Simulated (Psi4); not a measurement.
# B2PLYP/6-31G(d) (density fitting for correlation, spherical functions) run of C3H6O2 (SMILES COC(C)=O)

Aim: the vertical singlet–triplet gap of C3H6O2 at B2PLYP/6-31G* (density fitting for correlation, spherical functions), from 2 runs. 

The results are computed with Psi4 1.11.

1 further run of the same task is left out (it didn't finish).

## Step 1: The molecule

C3H6O2 has 11 atoms, charge 0, and is taken as a singlet. SMILES: `COC(C)=O`. The coordinates come from a PBE0-D4/def2-TZVP relaxation. This is one conformer, not always the lowest.

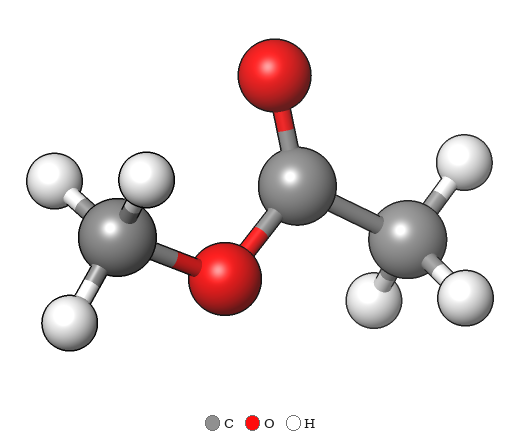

The structure, seen from a chosen angle (carbon grey, oxygen red, hydrogen white).

## Step 2: The energy at B2PLYP/6-31G(d) (density fitting for correlation, spherical functions)

c3h6o2.xyz

```xyz
11
C3H6O2
C     -1.440600     0.996700     0.557900
O     -0.644700    -0.165700     0.353700
C      0.525400     0.044800    -0.267200
C      1.284800    -1.235300    -0.432100
O      0.892500     1.128500    -0.632400
H     -0.908700     1.724200     1.172600
H     -1.693000     1.462600    -0.395700
H     -2.340700     0.656000     1.064800
H      1.477000    -1.681300     0.545500
H      2.223600    -1.037600    -0.942800
H      0.689800    -1.949800    -1.003900
```

run_ase.py

```python
import numpy as np
from ase.calculators.psi4 import Psi4
from ase.io import read

atoms = read('c3h6o2.xyz')
calc = Psi4(atoms=atoms, method='b2plyp', basis='6-31G*', memory='1600MB', num_threads=1, charge=0, multiplicity=1, label='c3h6o2')
calc.psi4.set_options({'puream': True, 'e_convergence': 1e-09, 'd_convergence': 1e-08, 'scf_type': 'pk', 'dft_radial_points': 99, 'dft_spherical_points': 590, 'num_frozen_docc': 5})
atoms.calc = calc

print(f'energy: {atoms.get_potential_energy():.6f} eV')
```

Command:

```
python run_ase.py
```

c3h6o2.dat:

```text
[...]
  Running in c1 symmetry.
[...]
  Nuclear repulsion =  182.525134968846999
[...]
  Multiplicity = 1
[...]
  Nalpha       = 20
  Nbeta        = 20
[...]
    Number of basis functions: 82
[...]
   @RKS iter   1:  -267.68190375965690   -5.76811e-01   7.78222e-03 ADIIS/DIIS
[...]
   @RKS iter  12:  -267.86177199374055   -1.13687e-13   4.69203e-09 DIIS
[...]
    Orbital Energies [Eh]
    ---------------------
    Doubly Occupied:
       1A    -19.778109     2A    -19.722351     3A    -10.757405
       4A    -10.669669     5A    -10.624357     6A     -1.254228
       7A     -1.157277     8A     -0.880357     9A     -0.804052
      10A     -0.652314    11A     -0.578369    12A     -0.566368
      13A     -0.557302    14A     -0.498935    15A     -0.489973
      16A     -0.466443    17A     -0.430885    18A     -0.425958
      19A     -0.364646    20A     -0.341730
[...]
  @RKS Final Energy:  -267.86177199374055
   => Energetics <=
    Nuclear Repulsion Energy =            182.5251349688469986
    One-Electron Energy =                -726.4250882694248048
    Two-Electron Energy =                 293.1499648259182322
    DFT Exchange-Correlation Energy =     -17.1117835190809124
    Empirical Dispersion Energy =           0.0000000000000000
    VV10 Nonlocal Energy =                  0.0000000000000000
    Total Energy =                       -267.8617719937405468
[...]
 Multipole Moments:
 ------------------------------------------------------------------------------------
     Multipole            Electronic (a.u.)      Nuclear  (a.u.)        Total (a.u.)
 ------------------------------------------------------------------------------------
 L = 1.  Multiply by 2.5417464519 to convert [e a0] to [Debye]
 Dipole X            :          0.7128650           -1.1131248           -0.4002599
 Dipole Y            :          1.1733343           -1.7012792           -0.5279449
 Dipole Z            :         -0.5563958            0.8462131            0.2898174
 Magnitude           :                                                    0.7231375
[...]
```

On the terminal:

```text
energy: -7295.461252 eV
```

It took 20 s on 1 thread of Intel Xeon Platinum 8488C (Sapphire Rapids), shared host; peak memory 0.95 GiB.

## Step 3: The triplet at the same level

job.dat

```
memory 1600 MB

molecule geom {
  0 3
  C     -1.440600     0.996700     0.557900
  O     -0.644700    -0.165700     0.353700
  C      0.525400     0.044800    -0.267200
  C      1.284800    -1.235300    -0.432100
  O      0.892500     1.128500    -0.632400
  H     -0.908700     1.724200     1.172600
  H     -1.693000     1.462600    -0.395700
  H     -2.340700     0.656000     1.064800
  H      1.477000    -1.681300     0.545500
  H      2.223600    -1.037600    -0.942800
  H      0.689800    -1.949800    -1.003900
  symmetry c1
  no_reorient
  no_com
}

set reference uks
set puream true
set e_convergence 1e-09
set d_convergence 1e-08
set scf_type pk
set dft_radial_points 99
set dft_spherical_points 590
set num_frozen_docc 5
set maxiter 200

energy_value, wavefunction = energy("b2plyp/6-31G*", return_wfn=True)
```

Command:

```
psi4 -i job.dat -o job.out -n 1
```

job.out:

```text
[...]
  Running in c1 symmetry.
[...]
  Nuclear repulsion =  182.525134968846999
[...]
  Multiplicity = 3
[...]
  Nalpha       = 21
  Nbeta        = 19
[...]
    Number of basis functions: 82
[...]
   @UKS iter   1:  -267.36315975512014   -2.58067e-01   8.10485e-03 ADIIS/DIIS
[...]
   @UKS iter  25:  -267.67152208783892   -3.58114e-12   4.39526e-09 DIIS
[...]
   @S^2 Observed:                2.009187497E+00
[...]
    Orbital Energies [Eh]
    ---------------------
    Alpha Occupied:
       1A    -19.828113     2A    -19.763406     3A    -10.672372
       4A    -10.668810     5A    -10.621677     6A     -1.305475
       7A     -1.193929     8A     -0.872256     9A     -0.797327
      10A     -0.671630    11A     -0.627100    12A     -0.593300
      13A     -0.589333    14A     -0.516003    15A     -0.512109
      16A     -0.470176    17A     -0.465620    18A     -0.435631
      19A     -0.419884    20A     -0.392661    21A     -0.134647
    Alpha Virtual:
      22A      0.164965    23A      0.181917    24A      0.208592
      25A      0.220581    26A      0.224722    27A      0.240756
[...]
  @UKS Final Energy:  -267.67152208783892
   => Energetics <=
    Nuclear Repulsion Energy =            182.5251349688469986
    One-Electron Energy =                -726.0869783312289201
    Two-Electron Energy =                 293.0190066259772266
    DFT Exchange-Correlation Energy =     -17.1286853514341537
    Empirical Dispersion Energy =           0.0000000000000000
    VV10 Nonlocal Energy =                  0.0000000000000000
    Total Energy =                       -267.6715220878389232
[...]
 Multipole Moments:
 ------------------------------------------------------------------------------------
     Multipole            Electronic (a.u.)      Nuclear  (a.u.)        Total (a.u.)
 ------------------------------------------------------------------------------------
 L = 1.  Multiply by 2.5417464519 to convert [e a0] to [Debye]
 Dipole X            :         -7.0954637            6.8937209           -0.2017428
 Dipole Y            :        -10.6778698           10.7973282            0.1194583
 Dipole Z            :          5.0653567           -4.9841527            0.0812040
 Magnitude           :                                                    0.2481220
[...]
```

It took 52 s on 1 thread of Intel Xeon Platinum 8488C (Sapphire Rapids), shared host; peak memory 0.93 GiB.

## Step 4: Outcome

At B2PLYP/6-31G* (density fitting for correlation, spherical functions), 5 core orbitals frozen:

| quantity | value |
| --- | --- |
| singlet: total energy | -268.10326 Eh |
| singlet: HOMO energy (SCF part's orbitals) | -9.30 eV |
| singlet: LUMO energy (SCF part's orbitals) | 2.41 eV |
| singlet: HOMO–LUMO gap (SCF part's orbitals) | 11.71 eV |
| triplet: total energy | -267.89429 Eh |
| triplet: HOMO energy (SCF part's orbitals) (highest over α and β) | -3.66 eV |
| triplet: LUMO energy (SCF part's orbitals) (lowest over α and β) | -2.50 eV |
| triplet: ⟨S²⟩ | 2.009 |
| vertical energy of the triplet above the singlet | 5.686 eV |

**Reading.** At this shape the triplet lies 5.69 eV (131 kcal/mol) above the singlet.
